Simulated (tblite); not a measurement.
## Geometry relaxation of C$_{3}$H$_{9}$As

- system: C$_{3}$H$_{9}$As, SMILES CC[AsH]C
- method: GFN2-xTB geometry optimisation, gas phase (tblite 0.8.0)

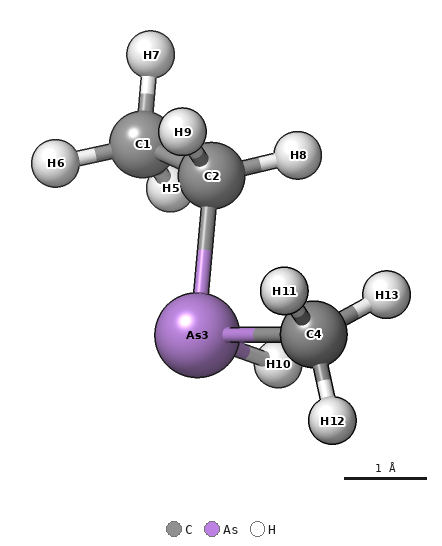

Fig. 1: The input geometry (ball-and-stick view, seen at a tilt; atoms are numbered from 1 in the order of the input). Bond lengths as drawn: As–C 1.97 to 1.99 Å, As–H 1.56 Å, C–C 1.51 Å and C–H 1.09 to 1.12 Å.

Input file
```
{"job": {"xc": "GFN2-xTB", "basis": "xTB", "kind": "relax"}, "charge": 0, "multiplicity": 1}
C     -2.046600     0.149200     0.247200
C     -0.610900     0.585200     0.070500
As     0.610600    -0.913500     0.556200
C      2.206900     0.041600    -0.100100
H     -2.279500    -0.707800    -0.413200
H     -2.250300    -0.145000     1.298700
H     -2.726500     0.999200    -0.018100
H     -0.424100     0.890500    -0.968800
H     -0.389500     1.440500     0.747400
H      0.375800    -1.630100    -0.814000
H      2.425800     0.887600     0.578000
H      3.064700    -0.668700    -0.087500
H      2.039200     0.407200    -1.114100
```

The first line tells a small driver script what to run in tblite; the rest is the geometry in Å.

Hardware: 1 CPU thread, shared host.

Launch command:
```bash
OMP_NUM_THREADS=1 python <driver script> task.json out
```

Output
```
step      E/eV     max force
  0    -363.42618    1.059
  1    -363.48163    0.474
  2    -363.50260    0.251
  3    -363.50803    0.213
  4    -363.51129    0.143
  5    -363.51384    0.182
  6    -363.51711    0.199
  7    -363.51930    0.161
  8    -363.52084    0.122
  9    -363.52198    0.134
 10    -363.52302    0.096
 11    -363.52378    0.064
 12    -363.52428    0.057
 13    -363.52470    0.068
 14    -363.52518    0.080
 15    -363.52567    0.071
 16    -363.52603    0.051
 17    -363.52621    0.043
 18    -363.52631    0.035
 19    -363.52641    0.036
 20    -363.52653    0.038
 21    -363.52667    0.036
 22    -363.52682    0.034
 23    -363.52694    0.034
 24    -363.52705    0.033
 25    -363.52713    0.027
 26    -363.52720    0.021
 27    -363.52727    0.023
 28    -363.52734    0.034
 29    -363.52743    0.044
 30    -363.52751    0.043
 31    -363.52760    0.031
 32    -363.52768    0.021
 33    -363.52774    0.031
 34    -363.52783    0.041
 35    -363.52797    0.044
 36    -363.52816    0.043
 37    -363.52837    0.039
 38    -363.52854    0.030
 39    -363.52867    0.031
 40    -363.52878    0.028
 41    -363.52889    0.025
 42    -363.52896    0.021
 43    -363.52901    0.017
 44    -363.52905    0.013
 45    -363.52908    0.016
 46    -363.52910    0.012
 47    -363.52911    0.009
 48    -363.52912    0.007
 49    -363.52913    0.008
 50    -363.52914    0.009
 51    -363.52915    0.012
 52    -363.52917    0.015
 53    -363.52920    0.016
 54    -363.52924    0.023
 55    -363.52929    0.022
 56    -363.52933    0.016
 57    -363.52936    0.012
 58    -363.52938    0.009
 59    -363.52938    0.008
 60    -363.52939    0.005
 61    -363.52939    0.005
 62    -363.52940    0.005
 63    -363.52940    0.007
 64    -363.52940    0.004
 65    -363.52940    0.003
 66    -363.52941    0.003
 67    -363.52941    0.005
 68    -363.52941    0.007
 69    -363.52941    0.005
 70    -363.52942    0.005
 71    -363.52942    0.005
 72    -363.52942    0.007
 73    -363.52943    0.008
 74    -363.52943    0.005
 75    -363.52943    0.005
 76    -363.52943    0.005
 77    -363.52944    0.005
 78    -363.52944    0.008
 79    -363.52945    0.008
 80    -363.52946    0.006
 81    -363.52946    0.004
 82    -363.52946    0.003
 83    -363.52946    0.003
```

Trajectory as extended XYZ (Å, eV, eV/Å), 12 frames, from step=0 to step=83
```
13
Properties=species:S:1:pos:R:3:forces:R:3 step=0 energy=-363.42618
C    -2.0466    0.1492    0.2472   -0.9850   0.3860  -0.0420
C    -0.6109    0.5852    0.0705    0.2820   0.0390   0.3640
As    0.6106   -0.9135    0.5562   -0.0750   0.0580  -0.7790
C     2.2069    0.0416   -0.1001    0.5530  -0.3400   0.3210
H    -2.2795   -0.7078   -0.4132    0.0780   0.4070   0.3560
H    -2.2503   -0.1450    1.2987    0.1070   0.1420  -0.6260
H    -2.7265    0.9992   -0.0181    0.3300  -0.7400   0.2250
H    -0.4241    0.8905   -0.9688   -0.0220   0.0350   0.2930
H    -0.3895    1.4405    0.7474   -0.0930  -0.3670  -0.4220
H     0.3758   -1.6301   -0.8140    0.0830   0.1440   0.5970
H     2.4258    0.8876    0.5780   -0.0050  -0.4070  -0.3700
H     3.0647   -0.6687   -0.0875   -0.4020   0.6390  -0.0860
H     2.0392    0.4072   -1.1141    0.1510   0.0050   0.1680
13
Properties=species:S:1:pos:R:3:forces:R:3 step=7 energy=-363.51930
C    -2.0726    0.1661    0.2427   -0.1170  -0.0250   0.0100
C    -0.6180    0.5725    0.0767   -0.0370   0.0660   0.0110
As    0.6104   -0.9140    0.5347    0.0470   0.0340  -0.0300
C     2.2203    0.0217   -0.1019    0.1540   0.0460  -0.0110
H    -2.2935   -0.6870   -0.3992   -0.0480   0.0080  -0.0170
H    -2.2611   -0.1359    1.2737   -0.0340   0.0220  -0.0060
H    -2.7553    0.9790   -0.0121    0.0610  -0.0360   0.0120
H    -0.4289    0.9055   -0.9456   -0.0020  -0.0160  -0.0640
H    -0.3891    1.4193    0.7297   -0.0050   0.0090   0.0770
H     0.3812   -1.6307   -0.7724   -0.0100  -0.0680   0.0150
H     2.4362    0.8579    0.5640   -0.0020  -0.0100   0.0300
H     3.0905   -0.6337   -0.1016   -0.0190  -0.0170  -0.0180
H     2.0753    0.4155   -1.1064    0.0110  -0.0120  -0.0090
13
Properties=species:S:1:pos:R:3:forces:R:3 step=15 energy=-363.52567
C    -2.0855    0.1649    0.2418   -0.0700  -0.0140   0.0040
C    -0.6279    0.5719    0.0776   -0.0410   0.0210   0.0030
As    0.6253   -0.8997    0.5293    0.0030  -0.0470   0.0410
C     2.2443    0.0266   -0.1099    0.0280   0.0070  -0.0050
H    -2.3195   -0.6828   -0.4023    0.0070  -0.0050  -0.0100
H    -2.2841   -0.1323    1.2720    0.0060  -0.0030  -0.0010
H    -2.7596    0.9835   -0.0134    0.0380  -0.0010   0.0020
H    -0.4440    0.9103   -0.9447    0.0080   0.0110  -0.0230
H    -0.4059    1.4122    0.7432    0.0060   0.0060   0.0060
H     0.3827   -1.6584   -0.7557    0.0190   0.0210   0.0090
H     2.4580    0.8531    0.5697    0.0230  -0.0140  -0.0280
H     3.1075   -0.6386   -0.1124   -0.0370   0.0000   0.0010
H     2.1044    0.4254   -1.1129    0.0090   0.0170   0.0010
13
Properties=species:S:1:pos:R:3:forces:R:3 step=22 energy=-363.52682
C    -2.0930    0.1617    0.2408   -0.0010   0.0140  -0.0010
C    -0.6351    0.5705    0.0793    0.0210   0.0000   0.0050
As    0.6281   -0.8940    0.5354    0.0060  -0.0020   0.0330
C     2.2476    0.0282   -0.1125    0.0220   0.0090   0.0040
H    -2.3269   -0.6837   -0.4073    0.0040   0.0200   0.0130
H    -2.2921   -0.1351    1.2712   -0.0040  -0.0060  -0.0220
H    -2.7569    0.9878   -0.0145   -0.0140  -0.0230   0.0030
H    -0.4482    0.9099   -0.9428   -0.0030   0.0040  -0.0040
H    -0.4129    1.4102    0.7464   -0.0150   0.0050  -0.0060
H     0.3942   -1.6547   -0.7464   -0.0010  -0.0060  -0.0170
H     2.4781    0.8515    0.5643    0.0110  -0.0040   0.0090
H     3.1008   -0.6491   -0.1176   -0.0120  -0.0010  -0.0130
H     2.1119    0.4327   -1.1139   -0.0140  -0.0100  -0.0040
13
Properties=species:S:1:pos:R:3:forces:R:3 step=30 energy=-363.52751
C    -2.0961    0.1615    0.2386    0.0010  -0.0030  -0.0040
C    -0.6378    0.5736    0.0822    0.0080   0.0010   0.0020
As    0.6317   -0.8873    0.5451   -0.0210   0.0280   0.0250
C     2.2518    0.0290   -0.1111    0.0120  -0.0050  -0.0060
H    -2.3265   -0.6810   -0.4137    0.0070   0.0000   0.0000
H    -2.2985   -0.1420    1.2663    0.0050   0.0000  -0.0110
H    -2.7652    0.9844   -0.0147    0.0150  -0.0120   0.0040
H    -0.4480    0.9096   -0.9407   -0.0040   0.0040   0.0020
H    -0.4231    1.4175    0.7465   -0.0010  -0.0060  -0.0030
H     0.4038   -1.6500   -0.7370   -0.0120  -0.0090  -0.0040
H     2.5038    0.8475    0.5640   -0.0080  -0.0140  -0.0040
H     3.0952   -0.6598   -0.1323    0.0020   0.0000  -0.0040
H     2.1044    0.4331   -1.1110   -0.0030   0.0160   0.0020
13
Properties=species:S:1:pos:R:3:forces:R:3 step=37 energy=-363.52837
C    -2.0928    0.1565    0.2321   -0.0060   0.0010   0.0000
C    -0.6392    0.5848    0.0837    0.0190  -0.0190   0.0070
As    0.6306   -0.8696    0.5652    0.0160   0.0130  -0.0230
C     2.2556    0.0247   -0.1136   -0.0190   0.0110   0.0060
H    -2.3130   -0.6826   -0.4270    0.0030  -0.0150  -0.0180
H    -2.2979   -0.1572    1.2551    0.0110  -0.0080   0.0250
H    -2.7670    0.9749   -0.0155   -0.0270   0.0210  -0.0180
H    -0.4492    0.9182   -0.9403    0.0150   0.0020   0.0170
H    -0.4389    1.4326    0.7470    0.0080  -0.0020  -0.0080
H     0.3962   -1.6494   -0.7070   -0.0150  -0.0060   0.0150
H     2.5332    0.8297    0.5669    0.0050   0.0020   0.0100
H     3.0892   -0.6754   -0.1619   -0.0280   0.0070  -0.0120
H     2.0889    0.4489   -1.1023    0.0180  -0.0080  -0.0010
13
Properties=species:S:1:pos:R:3:forces:R:3 step=45 energy=-363.52908
C    -2.0914    0.1524    0.2257    0.0020   0.0030  -0.0010
C    -0.6400    0.5919    0.0868    0.0150  -0.0030   0.0030
As    0.6319   -0.8540    0.5810    0.0070   0.0010  -0.0080
C     2.2551    0.0268   -0.1167   -0.0060  -0.0050   0.0000
H    -2.3003   -0.6847   -0.4401    0.0020  -0.0070  -0.0020
H    -2.2945   -0.1703    1.2469   -0.0080   0.0010   0.0050
H    -2.7729    0.9659   -0.0206   -0.0090   0.0080  -0.0040
H    -0.4426    0.9248   -0.9356    0.0050  -0.0020  -0.0010
H    -0.4482    1.4433    0.7479   -0.0040   0.0000   0.0070
H     0.3830   -1.6527   -0.6765    0.0000  -0.0010   0.0030
H     2.5597    0.8158    0.5716    0.0000   0.0000  -0.0090
H     3.0732   -0.6885   -0.1903   -0.0010   0.0010   0.0020
H     2.0827    0.4655   -1.0979   -0.0030   0.0050   0.0050
13
Properties=species:S:1:pos:R:3:forces:R:3 step=52 energy=-363.52917
C    -2.0915    0.1523    0.2239    0.0070  -0.0020  -0.0010
C    -0.6396    0.5925    0.0893    0.0050   0.0000   0.0030
As    0.6340   -0.8517    0.5847   -0.0120  -0.0080  -0.0040
C     2.2550    0.0267   -0.1184   -0.0070   0.0020   0.0010
H    -2.2964   -0.6859   -0.4419   -0.0050  -0.0030  -0.0030
H    -2.2980   -0.1704    1.2446   -0.0030   0.0030   0.0020
H    -2.7739    0.9649   -0.0244    0.0040  -0.0010  -0.0070
H    -0.4385    0.9252   -0.9325   -0.0030   0.0000   0.0030
H    -0.4512    1.4439    0.7512    0.0030   0.0020   0.0070
H     0.3816   -1.6540   -0.6705    0.0020   0.0030   0.0080
H     2.5651    0.8135    0.5693    0.0040   0.0050   0.0070
H     3.0703   -0.6911   -0.1966    0.0050   0.0030  -0.0070
H     2.0787    0.4702   -1.0966    0.0000  -0.0050  -0.0080
13
Properties=species:S:1:pos:R:3:forces:R:3 step=60 energy=-363.52939
C    -2.0898    0.1518    0.2199    0.0000   0.0010   0.0000
C    -0.6365    0.5912    0.0990   -0.0030   0.0000  -0.0010
As    0.6369   -0.8533    0.5923   -0.0010  -0.0010  -0.0020
C     2.2519    0.0274   -0.1226    0.0020   0.0010  -0.0010
H    -2.2884   -0.6907   -0.4428    0.0010   0.0000   0.0010
H    -2.3100   -0.1624    1.2403    0.0020  -0.0010  -0.0010
H    -2.7674    0.9637   -0.0436   -0.0020  -0.0010  -0.0020
H    -0.4289    0.9278   -0.9203   -0.0010   0.0050   0.0010
H    -0.4529    1.4401    0.7657    0.0020  -0.0020   0.0010
H     0.3788   -1.6571   -0.6601    0.0000  -0.0010   0.0010
H     2.5677    0.8123    0.5650    0.0020   0.0030  -0.0010
H     3.0681   -0.6879   -0.2124    0.0010  -0.0040   0.0030
H     2.0661    0.4732   -1.0982   -0.0030   0.0000  -0.0010
13
Properties=species:S:1:pos:R:3:forces:R:3 step=67 energy=-363.52941
C    -2.0897    0.1519    0.2195    0.0010  -0.0010   0.0000
C    -0.6362    0.5913    0.0993   -0.0050   0.0020   0.0000
As    0.6368   -0.8536    0.5920    0.0010  -0.0010   0.0010
C     2.2518    0.0275   -0.1228    0.0010   0.0000  -0.0020
H    -2.2876   -0.6915   -0.4423    0.0020   0.0010   0.0010
H    -2.3102   -0.1615    1.2402    0.0000   0.0010  -0.0020
H    -2.7676    0.9632   -0.0455    0.0010  -0.0020   0.0010
H    -0.4289    0.9303   -0.9192    0.0010   0.0010   0.0010
H    -0.4520    1.4386    0.7678   -0.0020   0.0010   0.0010
H     0.3785   -1.6578   -0.6601    0.0010   0.0010   0.0000
H     2.5675    0.8135    0.5637   -0.0020  -0.0010  -0.0010
H     3.0682   -0.6879   -0.2116   -0.0010   0.0000   0.0010
H     2.0650    0.4721   -1.0987    0.0020  -0.0020   0.0000
13
Properties=species:S:1:pos:R:3:forces:R:3 step=75 energy=-363.52943
C    -2.0892    0.1513    0.2183    0.0000  -0.0020   0.0000
C    -0.6366    0.5937    0.1016    0.0010  -0.0010   0.0000
As    0.6367   -0.8516    0.5935    0.0020   0.0010   0.0020
C     2.2516    0.0265   -0.1245    0.0010   0.0000   0.0010
H    -2.2834   -0.6931   -0.4431    0.0000  -0.0010  -0.0030
H    -2.3111   -0.1620    1.2386   -0.0030   0.0000   0.0010
H    -2.7684    0.9607   -0.0489    0.0000   0.0000   0.0020
H    -0.4273    0.9359   -0.9153    0.0000  -0.0010  -0.0010
H    -0.4554    1.4395    0.7730    0.0010   0.0000   0.0000
H     0.3782   -1.6573   -0.6575   -0.0050   0.0020  -0.0010
H     2.5683    0.8135    0.5603    0.0020   0.0020  -0.0010
H     3.0670   -0.6901   -0.2122    0.0010   0.0010   0.0010
H     2.0650    0.4692   -1.1014    0.0000  -0.0010   0.0000
13
Properties=species:S:1:pos:R:3:forces:R:3 step=83 energy=-363.52946
C    -2.0887    0.1501    0.2173   -0.0010   0.0010   0.0000
C    -0.6367    0.5959    0.1051    0.0020  -0.0010   0.0000
As    0.6372   -0.8496    0.5948   -0.0010   0.0000   0.0020
C     2.2526    0.0254   -0.1263   -0.0010   0.0000   0.0000
H    -2.2789   -0.6945   -0.4452    0.0000   0.0000  -0.0010
H    -2.3135   -0.1638    1.2368    0.0000  -0.0020   0.0010
H    -2.7690    0.9578   -0.0517    0.0000   0.0030   0.0000
H    -0.4260    0.9409   -0.9106    0.0000   0.0000  -0.0010
H    -0.4582    1.4405    0.7786   -0.0010  -0.0010   0.0010
H     0.3730   -1.6538   -0.6559    0.0000  -0.0020   0.0000
H     2.5690    0.8157    0.5548    0.0010   0.0010   0.0000
H     3.0680   -0.6917   -0.2100    0.0000   0.0010   0.0000
H     2.0667    0.4633   -1.1054    0.0000   0.0000  -0.0010
```

Key numbers

```tsv
quantity	value
outcome	converged
total energy	−363.5295 eV
wall time	0.59 s
peak memory	0.18 GiB
```

Hardware: one thread of Arm Neoverse N1. The machine was shared with other jobs.
